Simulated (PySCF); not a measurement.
# Run report: AlHCl2, NMR shielding calculation

- system: AlHCl2 (16603-84-2), SMILES [Cl][AlH][Cl]
- method: GIAO PBE0/pcSseg-1 NMR shielding, non-relativistic, gas phase (PySCF 2.14.0)

The geometry comes from this level: PBE0-D3(BJ)/def2-SVP.

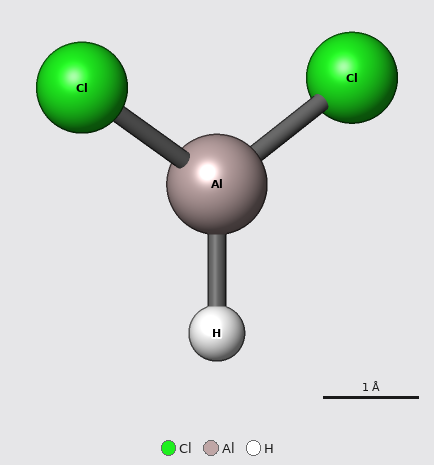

*The structure as given in the input (ball-and-stick view, seen at an oblique angle). Sticks mark near contacts.*

Bond lengths as drawn: Al–Cl 2.09 Å and Al–H 1.57 Å.

Input file:
```
{"job": {"kind": "nmr", "xc": "PBE0", "basis": "pcSseg-1", "pop": false}, "charge": 0, "multiplicity": 1}
Cl    -1.781371    -0.943613    -0.005825
Al     0.003737     0.149058    -0.013413
Cl     1.812923    -0.902591     0.016654
H     -0.013379     1.715844    -0.040551
```

The first line tells a small driver script what to run in PySCF; the rest is the geometry in Å.

Run as:
```bash
OMP_NUM_THREADS=1 python <driver script> task.json out
```

Output:
```
coarse grid: 5496 points
cycle   1  E = -1163.0502235034  dE =  7.943e-02  |g| = 3.322e-01  |ddm| = 1.862e+00
cycle   2  E = -1163.0432430415  dE =  6.980e-03  |g| = 3.994e-01  |ddm| = 8.601e-01
cycle   3  E = -1163.0851945321  dE = -4.195e-02  |g| = 1.753e-02  |ddm| = 4.482e-01
cycle   4  E = -1163.0852513087  dE = -5.678e-05  |g| = 5.406e-03  |ddm| = 2.086e-02
cycle   5  E = -1163.0852589728  dE = -7.664e-06  |g| = 1.316e-03  |ddm| = 6.898e-03
final grid: 40760 points
cycle   6  E = -1163.0979095702  dE = -1.079e-05  |g| = 3.828e-03  |ddm| = 7.689e-03
cycle   7  E = -1163.0979094552  dE =  1.150e-07  |g| = 3.032e-03  |ddm| = 5.593e-03
cycle   8  E = -1163.0979112377  dE = -1.783e-06  |g| = 4.651e-04  |ddm| = 3.425e-03
cycle   9  E = -1163.0979112987  dE = -6.098e-08  |g| = 3.936e-05  |ddm| = 5.357e-04
cycle  10  E = -1163.0979112991  dE = -3.424e-10  |g| = 7.274e-06  |ddm| = 4.809e-05
```

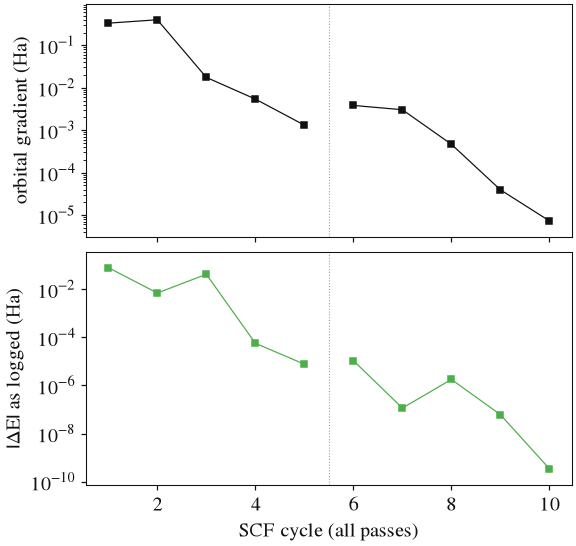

*Convergence of the self-consistent field: orbital gradient and size of the energy change against the SCF cycle. The dotted line marks the change from a coarse to the final integration grid.*

The first 5 cycles use a coarse grid, the final grid takes over at cycle 6, and the field converges after 10 cycles in all.

```
converged SCF energy = -1163.0979112991

GIAO shielding tensors (ppm)
atom      isotropic    diamagn.    paramagn.     s11        s22        s33       span
  0 Cl     872.099    1148.413    -276.314    707.106    885.042   1024.150    317.044
  1 Al     382.054     793.705    -411.650    357.912    373.878    414.373     56.461
  2 Cl     872.019    1148.410    -276.390    707.005    885.004   1024.050    317.045
  3 H       26.457      27.228      -0.772     22.272     24.355     32.743     10.471
```

Summary:

- outcome: converged
- total energy: −1163.097911 hartree
- HOMO: −9.43 eV
- LUMO: −1.61 eV
- dipole moment: 1.38 D
- isotropic shielding, Cl: 872.0 to 872.1 ppm
- isotropic shielding, Al: 382.1 ppm
- isotropic shielding, H: 26.5 ppm
- hardware: 1 CPU thread, shared host
- wall time: 3.8 s
- peak memory: 0.39 GiB

Hardware: one thread of Arm Neoverse N1. The machine was shared with other jobs.
